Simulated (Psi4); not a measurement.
# Single-point calculation of GaH2OF

System: GaH2OF, multiplicity 3, SMILES [OH][GaH][F].
Method: HF/3-21G, UHF (Psi4 1.11).

The geometry is that of the parent species in another charge or spin state. The geometry comes from this level: PBE0-D4/def2-TZVP.

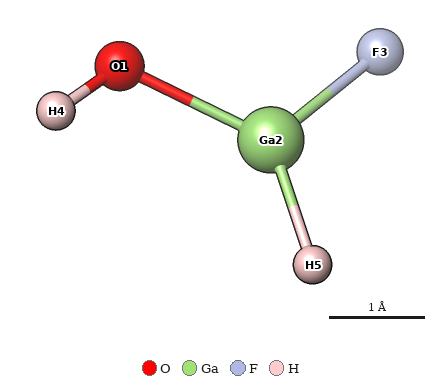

The structure as given in the input (ball-and-stick view, seen at a tilt; atoms are numbered from 1 in the order of the input). Sticks mark near contacts. Bond lengths as drawn: F–Ga 1.75 Å, Ga–H 1.54 Å, Ga–O 1.77 Å and H–O 0.96 Å.

The input (calc.py):
```python
import psi4

psi4.set_memory(2200000000)
psi4.set_num_threads(1)
psi4.set_output_file('output.dat', False)

mol = psi4.geometry("""
0 3
O     -2.13614641    -1.11248177    -0.53630427
Ga     0.72508791     0.53006818     0.02947973
F      0.82826696     3.35955510    -1.66522666
H     -2.28770245    -2.68473391     0.35375673
H      2.96498029    -0.23168042     1.74024879
units bohr
symmetry c1
""")

psi4.set_options({
    'reference': 'uhf',
    'puream': True,
    'e_convergence': 1e-09,
    'd_convergence': 1e-08,
    'scf_type': 'pk',
    'maxiter': 100,
})

E = psi4.energy('scf/3-21G')
print('E =', round(E, 9))
```

Hardware: 1 thread of Intel Xeon @ 2.60GHz (Ice Lake), 24 GiB of memory available, shared host.

Command:
```bash
python calc.py
```

What the program printed:
```
Psi4 1.11 release

   => Loading Basis Set <=

    Name: 3-21G
    Role: ORBITAL
    Keyword: BASIS

         ---------------------------------------------------------
                                   SCF
                              UHF Reference
                        1 Threads,   2098 MiB Core
         ---------------------------------------------------------

  ==> Geometry <==

    Molecular point group: c1
    Full point group: C1

    Geometry (in Bohr), charge = 0, multiplicity = 3:

       Center              X                  Y                   Z               Mass
    ------------   -----------------  -----------------  -----------------  -----------------
         O           -2.440371522749    -1.864154909208    -0.195787479946    15.994914619570
         GA           0.420862797251    -0.221604959208     0.369996520054    68.925573500000
         F            0.524041847251     2.607881960792    -1.324709869946    18.998403162730
         H           -2.591927562749    -3.436407049208     0.694273520054     1.007825032230
         H            2.660755177251    -0.983353559208     2.080765580054     1.007825032230

  Running in c1 symmetry.

  Rotational constants: A =      0.63821  B =      0.21381  C =      0.16016 [cm^-1]
  Rotational constants: A =  19133.16235  B =   6409.94376  C =   4801.39315 [MHz]
  Nuclear repulsion =  198.339104522088945

  Charge       = 0
  Multiplicity = 3
  Electrons    = 50
  Nalpha       = 26
  Nbeta        = 24

  ==> Algorithm <==

  SCF Algorithm Type is PK.
  DIIS enabled.
  MOM disabled.
  Fractional occupation disabled.
  Guess Type is SAD.
  Energy threshold   = 1.00e-09
  Density threshold  = 1.00e-08
  Integral threshold = 1.00e-12

  ==> Primary Basis <==

  Basis Set: 3-21G
    Blend: 3-21G
    Number of shells: 24
    Number of basis functions: 44
    Number of Cartesian functions: 45
    Spherical Harmonics?: true
    Max angular momentum: 2

  ==> Integral Setup <==

  Using in-core PK algorithm.
   Calculation information:
      Number of atoms:                   5
      Number of AO shells:              24
      Number of primitives:             48
      Number of atomic orbitals:        45
      Number of basis functions:        44

      Integral cutoff                 1.00e-12
      Number of threads:                 1

  Performing in-core PK
  Using 981090 doubles for integral storage.
  We computed 39014 shell quartets total.
  Whereas there are 45150 unique shell quartets.

  ==> DiskJK: Disk-Based J/K Matrices <==

    J tasked:                  Yes
    K tasked:                  Yes
    wK tasked:                  No
    Memory [MiB]:             1573
    Schwarz Cutoff:          1E-12

  Minimum eigenvalue in the overlap matrix is 8.9204947742E-02.
  Reciprocal condition number of the overlap matrix is 2.6808621400E-02.
    Using symmetric orthogonalization.

  ==> Pre-Iterations <==

  SCF Guess: Superposition of Atomic Densities via on-the-fly atomic UHF (no occupation information).

   -------------------------
    Irrep   Nso     Nmo
   -------------------------
     A         44      44
   -------------------------
    Total      44      44
   -------------------------

  ==> Iterations <==

                        Total Energy        Delta E     RMS |[F,P]|

   @UHF iter SAD: -2083.40504366604273   -2.08341e+03   0.00000e+00
   @UHF iter   1: -2087.77628997884358   -4.37125e+00   1.85800e-02 ADIIS/DIIS
   @UHF iter   2: -2088.20526198155312   -4.28972e-01   4.75052e-03 ADIIS/DIIS
   @UHF iter   3: -2088.22437259792287   -1.91106e-02   1.44367e-03 ADIIS/DIIS
   @UHF iter   4: -2088.22736021045966   -2.98761e-03   4.38203e-04 ADIIS/DIIS
   @UHF iter   5: -2088.22824762774326   -8.87417e-04   1.83336e-04 ADIIS/DIIS
   @UHF iter   6: -2088.22843291849267   -1.85291e-04   7.36131e-05 DIIS
   @UHF iter   7: -2088.22846917689549   -3.62584e-05   3.07887e-05 DIIS
   @UHF iter   8: -2088.22847684045337   -7.66356e-06   1.23353e-05 DIIS
   @UHF iter   9: -2088.22847797838676   -1.13793e-06   4.08517e-06 DIIS
   @UHF iter  10: -2088.22847802939032   -5.10036e-08   2.32765e-06 DIIS
   @UHF iter  11: -2088.22847804649064   -1.71003e-08   8.13664e-07 DIIS
   @UHF iter  12: -2088.22847804961793   -3.12730e-09   1.94628e-07 DIIS
   @UHF iter  13: -2088.22847804980211   -1.84173e-10   8.72903e-08 DIIS
   @UHF iter  14: -2088.22847804985258   -5.04770e-11   6.82512e-08 DIIS
   @UHF iter  15: -2088.22847804991216   -5.95719e-11   5.94579e-08 DIIS
   @UHF iter  16: -2088.22847805000583   -9.36780e-11   4.92694e-08 DIIS
   @UHF iter  17: -2088.22847805012998   -1.24146e-10   3.07239e-08 DIIS
   @UHF iter  18: -2088.22847805018591   -5.59339e-11   1.20892e-08 DIIS
   @UHF iter  19: -2088.22847805019182   -5.91172e-12   5.66075e-09 DIIS
  Energy and wave function converged.

  ==> Post-Iterations <==

   @Spin Contamination Metric:   3.178068505E-02
   @S^2 Expected:                2.000000000E+00
   @S^2 Observed:                2.031780685E+00
   @S   Expected:                1.000000000E+00
   @S   Observed:                1.000000000E+00

    Orbital Energies [Eh]
    ---------------------

    Alpha Occupied:

       1A   -376.454162     2A    -47.984606     3A    -42.245662
       4A    -42.242956     5A    -42.242086     6A    -26.033587
       7A    -20.724670     8A     -6.371190     9A     -4.447881
      10A     -4.446728    11A     -4.442954    12A     -1.599038
      13A     -1.444875    14A     -1.134978    15A     -1.130121
      16A     -1.128236    17A     -1.122535    18A     -1.118228
      19A     -0.881431    20A     -0.842555    21A     -0.774106
      22A     -0.571473    23A     -0.542892    24A     -0.519979
      25A     -0.464919    26A     -0.169522

    Alpha Virtual:

      27A      0.044327    28A      0.147483    29A      0.203078
      30A      0.220246    31A      0.292396    32A      0.301546
      33A      0.459659    34A      0.476859    35A      1.123944
      36A      1.360100    37A      1.503285    38A      1.710151
      39A      1.856752    40A      2.331395    41A      2.381651
      42A      2.550730    43A      2.839508    44A      3.736007

    Beta Occupied:

       1A   -376.452664     2A    -47.983276     3A    -42.242358
       4A    -42.241994     5A    -42.241428     6A    -26.030792
       7A    -20.684220     8A     -6.366958     9A     -4.446678
      10A     -4.441066    11A     -4.437735    12A     -1.441320
      13A     -1.436259    14A     -1.129699    15A     -1.128017
      16A     -1.123160    17A     -1.118781    18A     -1.115495
      19A     -0.834073    20A     -0.716353    21A     -0.561638
      22A     -0.522776    23A     -0.508935    24A     -0.476283

    Beta Virtual:

      25A     -0.057537    26A      0.078986    27A      0.137113
      28A      0.174237    29A      0.216726    30A      0.237156
      31A      0.321773    32A      0.359690    33A      0.478859
      34A      0.494946    35A      1.128426    36A      1.335088
      37A      1.717480    38A      1.739920    39A      1.887044
      40A      2.351895    41A      2.385997    42A      2.551204
      43A      2.901283    44A      3.742765

    Final Occupation by Irrep:
              A
    DOCC [    24 ]
    SOCC [     2 ]
    NA   [    26 ]
    NB   [    24 ]

  @UHF Final Energy: -2088.22847805019182

   => Energetics <=

    Nuclear Repulsion Energy =            198.3391045220889453
    One-Electron Energy =               -3312.3718365451827594
    Two-Electron Energy =                1025.8042539729021883
    Total Energy =                      -2088.2284780501918249

  UHF NO Occupations:
  HONO-2 :   24  A 1.9860267
  HONO-1 :   25  A 1.0000000
  HONO-0 :   26  A 1.0000000
  LUNO+0 :   27  A 0.0139733
  LUNO+1 :   28  A 0.0011974
  LUNO+2 :   29  A 0.0004180
  LUNO+3 :   30  A 0.0002020

Computation Completed

Properties will be evaluated at   0.000000,   0.000000,   0.000000 [a0]

Properties computed using the SCF density matrix

 Multipole Moments:

 ------------------------------------------------------------------------------------
     Multipole            Electronic (a.u.)      Nuclear  (a.u.)        Total (a.u.)
 ------------------------------------------------------------------------------------

 L = 1.  Multiply by 2.5417464519 to convert [e a0] to [Debye]
 Dipole X            :          0.2005474           -1.6910212           -1.4904739
 Dipole Y            :          0.2796300           -2.7318160           -2.4521860
 Dipole Z            :         -0.0616619            0.7562426            0.6945807
 Magnitude           :                                                    2.9524855

 ------------------------------------------------------------------------------------

	total time  =          1 seconds =       0.02 minutes
```

Standard output:
```
E = -2088.22847805
```

Summary:

```tsv
quantity	value
outcome	converged
total energy	−2088.228478 hartree
basis functions	44
⟨S²⟩	2.032
dipole moment	7.50 D
wall time	1.8 s
peak memory	0.2 GiB
```
